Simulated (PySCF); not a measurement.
## Atomic calculation, with input and output: V⁺

System: V⁺, configuration 1s2 2s2 2p6 3s2 3p6 3d4, multiplicity 5.
Method: unrestricted PBE0, aug-cc-pVTZ, non-relativistic, point nucleus (PySCF).

## The input
```python
from pyscf import gto, scf, dft, mp, cc
import basis_set_exchange as bse
mol = gto.M(atom="V 0 0 0", charge=1, spin=4, symmetry="D2h",
            basis=gto.basis.parse(bse.get_basis("aug-cc-pVTZ", elements=["V"], fmt="nwchem")))
mf = dft.UKS(mol, xc="PBE0")
mf.irrep_nelec = {'Ag': (4, 3), 'B1g': (1, 0), 'B2g': (1, 0), 'B3g': (1, 0), 'B1u': (2, 2), 'B2u': (2, 2), 'B3u': (2, 2)}
mf.kernel()
```

The script is an equivalent of what the driver set up; the driver started from orbitals of its own, so the log can be shorter than this script's would be, and it computed the properties (radii, ⟨L²⟩, response) afterwards. It held the occupations shell by shell, which the script's counts by irreducible representation don't always enforce.

Hardware: 1 CPU thread, shared host.

## Log (extracts)
```
damping factor = 0
level_shift factor = 0
DIIS = <class 'pyscf.scf.diis.CDIIS'>
diis_start_cycle = 1
diis_space = 10
diis_damp = 0
SCF conv_tol = 1e-09
SCF conv_tol_grad = None
number electrons alpha = 13  beta = 9
XC functionals = PBE0
    C. Adamo and V. Barone.,  J. Chem. Phys. 110, 6158 (1999)
    M. Ernzerhof and G. E. Scuseria.,  J. Chem. Phys. 110, 5029 (1999)
cycle= 1 E= -943.47405019247  delta_E= -0.00661  |g|= 0.0209  |ddm|= 1.46
cycle= 2 E= -943.474041260955  delta_E= 8.93e-06  |g|= 0.0228  |ddm|= 0.119
cycle= 3 E= -943.474179151655  delta_E= -0.000138  |g|= 0.00194  |ddm|= 0.107
cycle= 4 E= -943.474183294409  delta_E= -4.14e-06  |g|= 0.000464  |ddm|= 0.0101
cycle= 5 E= -943.474186860455  delta_E= -3.57e-06  |g|= 0.000468  |ddm|= 0.00706
cycle= 6 E= -943.474188377119  delta_E= -1.52e-06  |g|= 0.000466  |ddm|= 0.00303
cycle= 7 E= -943.474123401501  delta_E= 6.5e-05  |g|= 0.0179  |ddm|= 0.344
cycle= 8 E= -943.474146056914  delta_E= -2.27e-05  |g|= 0.0165  |ddm|= 0.0127
cycle= 9 E= -943.474202578067  delta_E= -5.65e-05  |g|= 0.0125  |ddm|= 0.0502
cycle= 10 E= -943.4742542675  delta_E= -5.17e-05  |g|= 0.000191  |ddm|= 0.107
cycle= 11 E= -943.474258437581  delta_E= -4.17e-06  |g|= 0.00129  |ddm|= 0.0698
cycle= 12 E= -943.474259481522  delta_E= -1.04e-06  |g|= 7.54e-05  |ddm|= 0.0151
cycle= 13 E= -943.474259480971  delta_E= 5.51e-10  |g|= 7.04e-05  |ddm|= 0.00164
cycle= 14 E= -943.474259483787  delta_E= -2.82e-09  |g|= 2.88e-05  |ddm|= 0.000559
cycle= 15 E= -943.474259484345  delta_E= -5.58e-10  |g|= 4.04e-06  |ddm|= 0.000443
converged SCF energy = -943.474259484345  <S^2> = 6.0003574  2S+1 = 5.000143
```

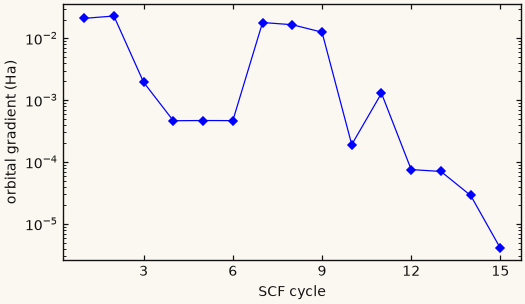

Fig. 1: Convergence: orbital gradient against the SCF cycle. The residual falls unevenly and jumps up by a factor of two or more twice on the way down, most sharply at step 7 (by a factor of about 40). It goes from 0.021 to 4.0×10⁻⁶ in 15 steps.

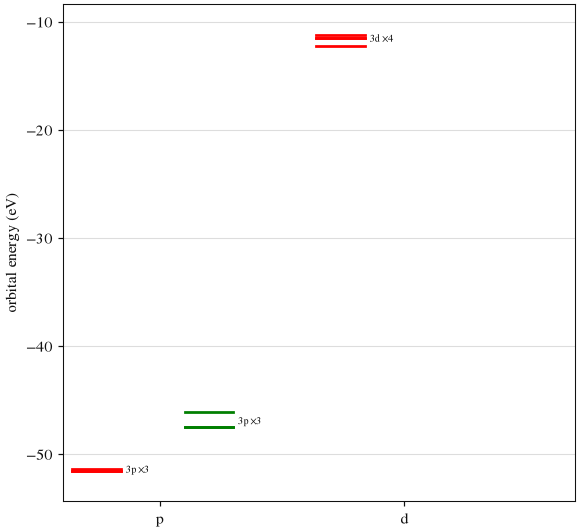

Fig. 2: Orbital energies of the mean field, from the top down to −51.6 eV, by angular momentum, α spin at the left of each column and β at the right; ×n counts the orbitals under one label. The highest filled orbital is 3d α at −11.2 eV, the lowest empty one s α at −8.68 eV.

## Key numbers

- outcome: converged
- total energy: −943.474259 hartree
- kinetic energy: 942.267891 hartree
- ⟨S²⟩: 6.000
- ⟨L²⟩: 6.17
- SCF iterations: 15
- CPU time: 4.5 s (integrals apart)
